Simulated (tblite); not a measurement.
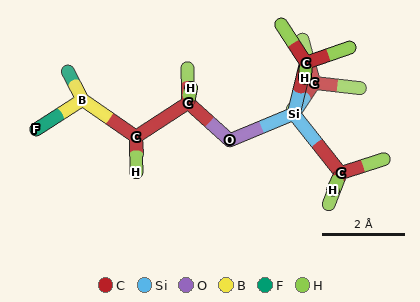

The structure as given in the input (stick view, seen at a tilt). Bond lengths as drawn: B–C 1.60 Å, B–F 1.46 to 1.47 Å, C–C 1.53 Å, C–H 1.09 to 1.14 Å, C–O 1.38 Å, C–Si 1.82 to 1.89 Å and O–Si 1.69 Å.

Geometry relaxation of C5H13BF2OSi (part 1 of 2)

C5H13BF2OSi, computed with GFN2-xTB geometry optimisation, gas phase (tblite 0.8.0).

It belongs to a series of runs on one base structure; here: H on C replaced by OSiMe3.

The input:
```
{"job": {"kind": "relax", "xc": "GFN2-xTB", "basis": "xTB"}, "charge": 0, "multiplicity": 1}
C     -1.551600     0.798000     1.834400
Si    -1.223000    -0.174800     0.250000
C     -1.820100     0.825500    -1.144100
C     -2.256300    -1.725200     0.401400
O      0.389100    -0.692100     0.184300
C      1.281500     0.256300    -0.282500
C      2.632600    -0.457200    -0.256700
B      3.813800     0.500800    -0.752100
F      4.908700    -0.230300    -1.402400
F      4.277600     1.402000     0.300000
H     -0.870700     0.321500     2.581300
H     -1.356800     1.872400     1.713200
H     -2.630600     0.604400     2.087200
H     -2.884400     1.134300    -0.918100
H     -1.296400     1.803200    -1.283200
H     -1.905300     0.300200    -2.098600
H     -2.177900    -2.268000    -0.537200
H     -1.789200    -2.329900     1.212700
H     -3.300500    -1.440600     0.662700
H      1.028800     0.439800    -1.355000
H      1.319900     1.198900     0.276300
H      2.610200    -1.418100    -0.767300
H      2.795900    -0.694200     0.849700
```

The first line tells a small driver script what to run in tblite; the rest is the geometry in Å.

Command:
```bash
OMP_NUM_THREADS=1 python <driver script> task.json out
```

Log:
```
step      E/eV     max force
  0    -922.03048    5.146
  1    -922.97943    3.441
  2    -923.40766    2.977
  3    -923.57866    1.114
  4    -923.69337    0.979
  5    -923.73264    0.860
  6    -923.79431    0.535
  7    -923.82674    0.498
  8    -923.86000    0.548
  9    -923.88245    0.431
 10    -923.89949    0.283
 11    -923.90978    0.230
 12    -923.91719    0.197
 13    -923.92361    0.212
 14    -923.92951    0.195
 15    -923.93484    0.199
 16    -923.93931    0.151
 17    -923.94239    0.119
 18    -923.94415    0.094
 19    -923.94524    0.070
 20    -923.94621    0.078
 21    -923.94735    0.093
 22    -923.94880    0.119
 23    -923.95064    0.120
 24    -923.95263    0.105
 25    -923.95455    0.107
 26    -923.95642    0.124
 27    -923.95841    0.124
 28    -923.96043    0.092
 29    -923.96209    0.083
 30    -923.96322    0.062
 31    -923.96408    0.075
 32    -923.96488    0.069
 33    -923.96556    0.054
 34    -923.96601    0.040
 35    -923.96633    0.036
 36    -923.96665    0.049
 37    -923.96706    0.066
 38    -923.96754    0.059
 39    -923.96806    0.046
 40    -923.96865    0.061
 41    -923.96936    0.079
 42    -923.97017    0.066
 43    -923.97093    0.059
 44    -923.97159    0.047
 45    -923.97222    0.070
 46    -923.97285    0.074
 47    -923.97345    0.057
 48    -923.97406    0.051
 49    -923.97478    0.057
 50    -923.97573    0.089
 51    -923.97692    0.105
 52    -923.97833    0.099
 53    -923.98006    0.095
 54    -923.98214    0.097
 55    -923.98396    0.137
 56    -923.98395    0.156
 57    -923.98580    0.081
 58    -923.98629    0.071
 59    -923.98708    0.082
 60    -923.98774    0.071
 61    -923.98873    0.064
 62    -923.98964    0.061
 63    -923.99001    0.105
 64    -923.99093    0.073
 65    -923.99167    0.065
 66    -923.99347    0.097
 67    -923.99404    0.079
 68    -923.99506    0.059
 69    -923.99680    0.153
 70    -923.99763    0.121
 71    -923.99848    0.072
 72    -924.00044    0.178
 73    -924.00153    0.117
 74    -924.00226    0.084
 75    -924.00304    0.035
 76    -924.00319    0.031
 77    -924.00349    0.049
 78    -924.00377    0.054
 79    -924.00398    0.043
 80    -924.00421    0.035
 81    -924.00442    0.035
 82    -924.00459    0.024
 83    -924.00469    0.018
 84    -924.00474    0.019
 85    -924.00479    0.017
 86    -924.00485    0.016
 87    -924.00492    0.017
 88    -924.00496    0.014
 89    -924.00500    0.013
 90    -924.00503    0.014
 91    -924.00507    0.011
 92    -924.00510    0.011
 93    -924.00513    0.010
 94    -924.00516    0.012
 95    -924.00522    0.016
 96    -924.00531    0.021
 97    -924.00545    0.031
 98    -924.00560    0.032
 99    -924.00571    0.018
100    -924.00577    0.016
101    -924.00582    0.014
102    -924.00585    0.016
103    -924.00588    0.015
104    -924.00591    0.010
```

Trajectory as extended XYZ (Å, eV, eV/Å), 21 of the 105 frames kept, from step=0 to step=104:
```
23
Properties=species:S:1:pos:R:3:forces:R:3 step=0 energy=-922.03048
C    -1.5516    0.7980    1.8344   -0.1760  -0.4440   0.3680
Si   -1.2230   -0.1748    0.2500    1.3470  -1.1870   1.3430
C    -1.8201    0.8255   -1.1441   -1.7280   2.2190  -1.6420
C    -2.2563   -1.7252    0.4014    0.1290  -0.3840   0.6210
O     0.3891   -0.6921    0.1843   -2.0420   0.7940   0.3550
C     1.2815    0.2563   -0.2825    0.4650  -0.9160  -1.3770
C     2.6326   -0.4572   -0.2567    0.5220   0.9480   0.7280
B     3.8138    0.5008   -0.7521    3.7870  -1.9110   2.9140
F     4.9087   -0.2303   -1.4024   -2.3780   2.4620   1.0950
F     4.2776    1.4020    0.3000   -0.8430  -1.4580  -3.1200
H    -0.8707    0.3215    2.5813   -0.8440   0.8530  -0.1820
H    -1.3568    1.8724    1.7132   -0.1540  -0.5140   0.4620
H    -2.6306    0.6044    2.0872    1.2760   0.5220   0.1620
H    -2.8844    1.1343   -0.9181    0.9880  -0.3000  -0.1900
H    -1.2964    1.8032   -1.2832   -0.2250  -0.9200  -0.0810
H    -1.9053    0.3002   -2.0986    0.3330   0.2040   0.1240
H    -2.1779   -2.2680   -0.5372   -0.4690  -0.2250   0.3010
H    -1.7892   -2.3299    1.2127   -0.7690   0.2140  -0.6700
H    -3.3005   -1.4406    0.6627    0.9030  -0.6270  -0.3330
H     1.0288    0.4398   -1.3550    0.1120   0.3950   0.5450
H     1.3199    1.1989    0.2763   -0.1940  -0.2600   0.0040
H     2.6102   -1.4181   -0.7673   -0.2220   0.2080  -0.1540
H     2.7959   -0.6942    0.8497    0.1800   0.3290  -1.2750
23
Properties=species:S:1:pos:R:3:forces:R:3 step=5 energy=-923.73264
C    -1.5458    0.7872    1.8391   -0.0500   0.0680   0.2470
Si   -1.2304   -0.1776    0.2607    0.1100  -0.0790   0.0190
C    -1.8643    0.8653   -1.1746   -0.1890   0.1790  -0.1150
C    -2.2351   -1.7448    0.4049   -0.0390  -0.2330   0.0280
O     0.3351   -0.6421    0.1829   -0.1900   0.0420  -0.1450
C     1.3000    0.2324   -0.3203   -0.0480   0.0370  -0.1180
C     2.6481   -0.4547   -0.2411    0.0150  -0.1760   0.2710
B     3.9366    0.3327   -0.5515    0.7110   0.4150  -0.2480
F     4.8586   -0.0936   -1.3974   -0.0500   0.1900   0.1050
F     4.2827    1.4028    0.1447    0.0360  -0.0260  -0.2380
H    -0.9143    0.3797    2.6171    0.0000   0.1220   0.2710
H    -1.3644    1.8476    1.7526    0.0610   0.1880   0.0830
H    -2.5790    0.6428    2.1241   -0.0770   0.1240   0.2200
H    -2.8872    1.1447   -0.9327    0.0080   0.1000  -0.2140
H    -1.2944    1.7810   -1.3067   -0.0240  -0.0340  -0.0830
H    -1.8818    0.3194   -2.1108    0.0310   0.0620  -0.0870
H    -2.2201   -2.3015   -0.5182   -0.0920  -0.2650  -0.0690
H    -1.8377   -2.3587    1.2010   -0.0800  -0.2090   0.0080
H    -3.2588   -1.4880    0.6445   -0.0550  -0.1200  -0.0180
H     1.0372    0.4732   -1.3528    0.1460   0.0910  -0.1270
H     1.3046    1.1564    0.2584    0.0500   0.1540   0.0690
H     2.5989   -1.3886   -0.7784   -0.0720  -0.3030  -0.2090
H     2.8068   -0.6883    0.8105   -0.2030  -0.3260   0.3510
23
Properties=species:S:1:pos:R:3:forces:R:3 step=10 energy=-923.89949
C    -1.5513    0.8090    1.8917    0.0030  -0.0430  -0.0730
Si   -1.2657   -0.1792    0.2790   -0.0100   0.0720  -0.0760
C    -1.8898    0.8815   -1.1927    0.0440  -0.0920   0.1220
C    -2.2413   -1.8009    0.3991    0.0160   0.0800   0.0050
O     0.3094   -0.6135    0.1213    0.0070   0.0850  -0.0700
C     1.3281    0.2397   -0.3345   -0.0180   0.0210   0.0430
C     2.6804   -0.4938   -0.1984   -0.2020   0.0850  -0.0360
B     3.9888    0.3400   -0.5461   -0.1480  -0.1010   0.0870
F     4.8983   -0.0403   -1.4202   -0.1110  -0.0470  -0.0030
F     4.3166    1.4527    0.0812   -0.1130  -0.0010  -0.0260
H    -0.9284    0.4317    2.6977    0.0030   0.0140  -0.0010
H    -1.3527    1.8727    1.7883    0.0010  -0.0380  -0.0050
H    -2.5853    0.6940    2.1989   -0.0110   0.0910   0.0770
H    -2.9129    1.1879   -1.0022   -0.0280   0.0510  -0.1080
H    -1.2972    1.7818   -1.3335    0.0010  -0.0010   0.0700
H    -1.8738    0.3407   -2.1356   -0.0160  -0.0450   0.0590
H    -2.2504   -2.3791   -0.5186    0.0670   0.0260   0.0290
H    -1.8688   -2.4307    1.1984    0.0160  -0.0430  -0.0270
H    -3.2663   -1.5404    0.6352   -0.0850  -0.1050   0.0050
H     1.0999    0.5013   -1.3771    0.2760  -0.0170   0.0620
H     1.3207    1.1660    0.2553    0.1230  -0.0800  -0.0380
H     2.5935   -1.4097   -0.7924    0.1650   0.1240   0.1330
H     2.7435   -0.7846    0.8611    0.0200  -0.0350  -0.2290
23
Properties=species:S:1:pos:R:3:forces:R:3 step=16 energy=-923.93931
C    -1.5568    0.8125    1.9026    0.0010   0.0440   0.0130
Si   -1.2863   -0.1715    0.2817   -0.0740  -0.0020   0.1080
C    -1.9028    0.8833   -1.1869   -0.0060  -0.0100   0.0000
C    -2.2456   -1.8079    0.4032    0.0030  -0.0270  -0.0120
O     0.2904   -0.5856    0.0847   -0.0050   0.0740  -0.0680
C     1.3347    0.2478   -0.3369    0.1450  -0.0310  -0.0070
C     2.6696   -0.4996   -0.1897    0.1230  -0.0700   0.0290
B     3.9701    0.3358   -0.5309   -0.1500  -0.0190  -0.0080
F     4.8596   -0.0506   -1.4207    0.0110  -0.0270  -0.0030
F     4.2810    1.4701    0.0606   -0.0380   0.0460   0.0190
H    -0.9300    0.4440    2.7109    0.0100  -0.0360  -0.0540
H    -1.3436    1.8721    1.7888    0.0330   0.0050  -0.0320
H    -2.5869    0.7341    2.2379    0.0100  -0.0070  -0.0250
H    -2.9264    1.2118   -1.0490   -0.0500   0.0060   0.0250
H    -1.2943    1.7744   -1.3147    0.0210   0.0070   0.0000
H    -1.8687    0.3273   -2.1194    0.0320  -0.0170  -0.0110
H    -2.2316   -2.3830   -0.5161    0.0500   0.0480  -0.0460
H    -1.8684   -2.4527    1.1894    0.0490   0.0470   0.0250
H    -3.2846   -1.5900    0.6323    0.0250  -0.0150  -0.0050
H     1.1923    0.5177   -1.3905   -0.0820   0.0390   0.0540
H     1.3593    1.1678    0.2604   -0.0340  -0.0490  -0.0350
H     2.6311   -1.4067   -0.7932   -0.0600   0.0060  -0.0300
H     2.7333   -0.8243    0.8514   -0.0140  -0.0110   0.0610
23
Properties=species:S:1:pos:R:3:forces:R:3 step=21 energy=-923.94735
C    -1.5569    0.8193    1.9041    0.0120   0.0050  -0.0010
Si   -1.2948   -0.1658    0.2887    0.0090  -0.0030  -0.0230
C    -1.9091    0.8827   -1.1828   -0.0150   0.0320  -0.0320
C    -2.2409   -1.8093    0.4029    0.0260   0.0110   0.0000
O     0.2817   -0.5702    0.0678   -0.0170  -0.0860   0.0320
C     1.3453    0.2450   -0.3373   -0.0830   0.0190   0.0060
C     2.6716   -0.5137   -0.1819   -0.0380  -0.0030  -0.0030
B     3.9546    0.3344   -0.5285    0.0380  -0.0020  -0.0020
F     4.8462   -0.0548   -1.4163    0.0160   0.0210   0.0050
F     4.2561    1.4765    0.0551   -0.0470   0.0050  -0.0200
H    -0.9262    0.4381    2.7024    0.0050   0.0090  -0.0010
H    -1.3330    1.8754    1.7822    0.0160   0.0070   0.0190
H    -2.5862    0.7434    2.2416    0.0200   0.0260  -0.0050
H    -2.9341    1.2154   -1.0545    0.0120  -0.0140  -0.0030
H    -1.2926    1.7698   -1.3084   -0.0190   0.0070   0.0000
H    -1.8610    0.3216   -2.1125   -0.0090   0.0030   0.0070
H    -2.2125   -2.3709   -0.5249    0.0380   0.0050   0.0160
H    -1.8551   -2.4468    1.1914    0.0290   0.0090  -0.0290
H    -3.2834   -1.6062    0.6300    0.0380  -0.0130  -0.0160
H     1.1997    0.5293   -1.3849    0.0070   0.0060  -0.0420
H     1.3666    1.1609    0.2594    0.0200   0.0500   0.0700
H     2.6279   -1.4105   -0.7982   -0.0320  -0.0570   0.0180
H     2.7315   -0.8366    0.8605   -0.0260  -0.0380   0.0050
23
Properties=species:S:1:pos:R:3:forces:R:3 step=26 energy=-923.95642
C    -1.5464    0.8340    1.9017    0.0230   0.0020   0.0050
Si   -1.3012   -0.1519    0.2879    0.0310   0.0180  -0.0220
C    -1.9189    0.8884   -1.1841    0.0220  -0.0010  -0.0040
C    -2.2149   -1.8060    0.3979    0.0070  -0.0250  -0.0100
O     0.2672   -0.5762    0.0528    0.0460   0.0880   0.0390
C     1.3355    0.2443   -0.3287    0.0750  -0.0250   0.0120
C     2.6541   -0.5363   -0.1727    0.0070  -0.0180  -0.0310
B     3.9352    0.3215   -0.5247   -0.0410  -0.0020   0.0020
F     4.8440   -0.0443   -1.4052   -0.0320  -0.0380   0.0350
F     4.1919    1.4884    0.0323   -0.0390  -0.0080   0.0050
H    -0.9166    0.4346    2.6908    0.0090   0.0200   0.0440
H    -1.3046    1.8862    1.7845    0.0160   0.0130   0.0160
H    -2.5745    0.7723    2.2437    0.0060   0.0260   0.0040
H    -2.9457    1.2147   -1.0639   -0.0080   0.0010  -0.0140
H    -1.3020    1.7740   -1.3056   -0.0210   0.0600  -0.0290
H    -1.8555    0.3186   -2.1061   -0.0320   0.0140  -0.0430
H    -2.1598   -2.3545   -0.5349    0.0140  -0.0580  -0.0110
H    -1.8128   -2.4350    1.1829    0.0280  -0.0370   0.0030
H    -3.2626   -1.6360    0.6180   -0.0200   0.0010   0.0010
H     1.2024    0.5474   -1.3760    0.0150  -0.0210   0.0620
H     1.3777    1.1550    0.2832   -0.0820  -0.0930   0.0050
H     2.5961   -1.4366   -0.7845   -0.0070   0.0140  -0.0340
H     2.7067   -0.8754    0.8669   -0.0160   0.0670  -0.0330
23
Properties=species:S:1:pos:R:3:forces:R:3 step=31 energy=-923.96408
C    -1.5312    0.8483    1.9037    0.0020   0.0120   0.0060
Si   -1.3018   -0.1383    0.2838   -0.0430  -0.0140   0.0370
C    -1.9239    0.8977   -1.1915   -0.0090   0.0060  -0.0070
C    -2.1896   -1.8108    0.3903    0.0120  -0.0080  -0.0080
O     0.2624   -0.5695    0.0540   -0.0320  -0.0680  -0.0030
C     1.3374    0.2388   -0.3186   -0.0390   0.0020   0.0130
C     2.6417   -0.5586   -0.1723    0.0070   0.0170   0.0110
B     3.9115    0.3108   -0.5212   -0.0270  -0.0080  -0.0090
F     4.8359   -0.0473   -1.3864    0.0210  -0.0420   0.0110
F     4.1257    1.4964    0.0135   -0.0050   0.0010   0.0090
H    -0.9076    0.4404    2.6950   -0.0100   0.0080  -0.0040
H    -1.2745    1.8984    1.7925    0.0230  -0.0060  -0.0120
H    -2.5602    0.8056    2.2471    0.0110   0.0040  -0.0040
H    -2.9548    1.2137   -1.0765   -0.0130   0.0000   0.0160
H    -1.3196    1.7929   -1.3148   -0.0170   0.0060  -0.0300
H    -1.8601    0.3250   -2.1129    0.0080   0.0330  -0.0200
H    -2.1136   -2.3596   -0.5425   -0.0160  -0.0120   0.0100
H    -1.7723   -2.4353    1.1732   -0.0120   0.0120  -0.0030
H    -3.2432   -1.6639    0.6062    0.0400  -0.0220  -0.0080
H     1.2113    0.5585   -1.3591   -0.0190   0.0130  -0.0180
H     1.3704    1.1330    0.3112    0.0470   0.0390   0.0190
H     2.5690   -1.4566   -0.7859    0.0270   0.0320  -0.0240
H     2.6827   -0.8927    0.8671    0.0430  -0.0080   0.0190
23
Properties=species:S:1:pos:R:3:forces:R:3 step=36 energy=-923.96665
C    -1.5252    0.8547    1.9039   -0.0040  -0.0070  -0.0130
Si   -1.3063   -0.1355    0.2845    0.0160   0.0030  -0.0440
C    -1.9276    0.9022   -1.1948   -0.0130   0.0050   0.0020
C    -2.1791   -1.8151    0.3863   -0.0130  -0.0020   0.0070
O     0.2563   -0.5764    0.0549    0.0000   0.0330  -0.0010
C     1.3310    0.2363   -0.3111   -0.0020  -0.0020   0.0010
C     2.6360   -0.5616   -0.1713   -0.0120   0.0030  -0.0060
B     3.9010    0.3076   -0.5224    0.0430   0.0220   0.0100
F     4.8365   -0.0593   -1.3729    0.0040  -0.0050   0.0290
F     4.1043    1.4973    0.0084    0.0240   0.0040  -0.0250
H    -0.9059    0.4434    2.6964    0.0020  -0.0060  -0.0050
H    -1.2582    1.9019    1.7910    0.0080  -0.0010  -0.0140
H    -2.5542    0.8184    2.2466   -0.0040   0.0240   0.0040
H    -2.9607    1.2121   -1.0753    0.0060  -0.0050  -0.0040
H    -1.3306    1.8021   -1.3244   -0.0140  -0.0070   0.0230
H    -1.8612    0.3355   -2.1203   -0.0100   0.0050   0.0170
H    -2.1013   -2.3659   -0.5448    0.0080  -0.0040   0.0000
H    -1.7594   -2.4338    1.1716    0.0070  -0.0060   0.0040
H    -3.2323   -1.6768    0.6015   -0.0270  -0.0140   0.0050
H     1.2049    0.5631   -1.3509   -0.0160   0.0020   0.0260
H     1.3741    1.1291    0.3232   -0.0170  -0.0170   0.0020
H     2.5660   -1.4543   -0.7919    0.0010  -0.0060   0.0000
H     2.6873   -0.8977    0.8679    0.0130  -0.0190  -0.0180
23
Properties=species:S:1:pos:R:3:forces:R:3 step=42 energy=-923.97017
C    -1.5187    0.8627    1.8944   -0.0010   0.0200   0.0050
Si   -1.3190   -0.1342    0.2748   -0.0080  -0.0100   0.0650
C    -1.9433    0.9103   -1.1967   -0.0060  -0.0130   0.0060
C    -2.1732   -1.8243    0.3837    0.0040  -0.0130  -0.0040
O     0.2441   -0.5753    0.0555    0.0220  -0.0400   0.0120
C     1.3241    0.2346   -0.2964    0.0190   0.0080   0.0080
C     2.6317   -0.5636   -0.1749    0.0140   0.0050  -0.0070
B     3.9017    0.3086   -0.5157   -0.0430  -0.0470  -0.0190
F     4.8548   -0.0875   -1.3319    0.0520  -0.0020   0.0100
F     4.0950    1.5136   -0.0188    0.0040   0.0020  -0.0070
H    -0.9052    0.4433    2.6878   -0.0040  -0.0180  -0.0230
H    -1.2240    1.9019    1.7738    0.0100   0.0050  -0.0180
H    -2.5451    0.8611    2.2470   -0.0100  -0.0050  -0.0240
H    -2.9778    1.2101   -1.0775   -0.0500   0.0050   0.0120
H    -1.3564    1.8167   -1.3180    0.0190   0.0140   0.0240
H    -1.8718    0.3528   -2.1258    0.0010  -0.0210  -0.0260
H    -2.0780   -2.3782   -0.5440   -0.0100   0.0030  -0.0160
H    -1.7377   -2.4324    1.1691   -0.0080   0.0050   0.0200
H    -3.2306   -1.7135    0.5966    0.0050   0.0130   0.0020
H     1.1893    0.5789   -1.3285    0.0440   0.0160  -0.0120
H     1.3701    1.1168    0.3512   -0.0060   0.0030   0.0220
H     2.5641   -1.4508   -0.8052   -0.0040   0.0390  -0.0260
H     2.7011   -0.9248    0.8554   -0.0440   0.0300  -0.0020
23
Properties=species:S:1:pos:R:3:forces:R:3 step=47 energy=-923.97345
C    -1.5144    0.8727    1.8844    0.0070  -0.0180  -0.0230
Si   -1.3259   -0.1381    0.2742    0.0090  -0.0130  -0.0460
C    -1.9598    0.9121   -1.1941    0.0010  -0.0110   0.0120
C    -2.1693   -1.8340    0.3826    0.0040   0.0060   0.0090
O     0.2410   -0.5825    0.0622   -0.0060   0.0310  -0.0480
C     1.3198    0.2358   -0.2826    0.0000   0.0200  -0.0070
C     2.6292   -0.5597   -0.1823   -0.0010   0.0000  -0.0030
B     3.9053    0.3037   -0.5170    0.0410   0.0230   0.0090
F     4.8874   -0.1139   -1.2886   -0.0090  -0.0260   0.0190
F     4.0931    1.5210   -0.0462   -0.0310  -0.0080  -0.0080
H    -0.9070    0.4365    2.6729   -0.0190   0.0270   0.0230
H    -1.1932    1.9029    1.7520   -0.0050  -0.0110   0.0220
H    -2.5412    0.8945    2.2356    0.0190   0.0060  -0.0160
H    -2.9986    1.2052   -1.0738    0.0290  -0.0260   0.0120
H    -1.3776    1.8253   -1.3007   -0.0150  -0.0310   0.0060
H    -1.8829    0.3655   -2.1311    0.0040   0.0110   0.0280
H    -2.0654   -2.3869   -0.5456   -0.0060   0.0010   0.0230
H    -1.7263   -2.4302    1.1733   -0.0200  -0.0220  -0.0100
H    -3.2285   -1.7363    0.5941    0.0180   0.0240  -0.0040
H     1.1873    0.5971   -1.3094   -0.0110   0.0180   0.0060
H     1.3621    1.1057    0.3814    0.0180   0.0110   0.0080
H     2.5602   -1.4349   -0.8280   -0.0200  -0.0050  -0.0100
H     2.7000   -0.9345    0.8427   -0.0060  -0.0070  -0.0010
```

Timing: the GFN2-xTB geometry optimisation behind this (23 atoms in its input) took 1.1 s of wall time on one thread of Arm Neoverse V1, with a peak memory of 0.18 GiB. The host was shared with other jobs.
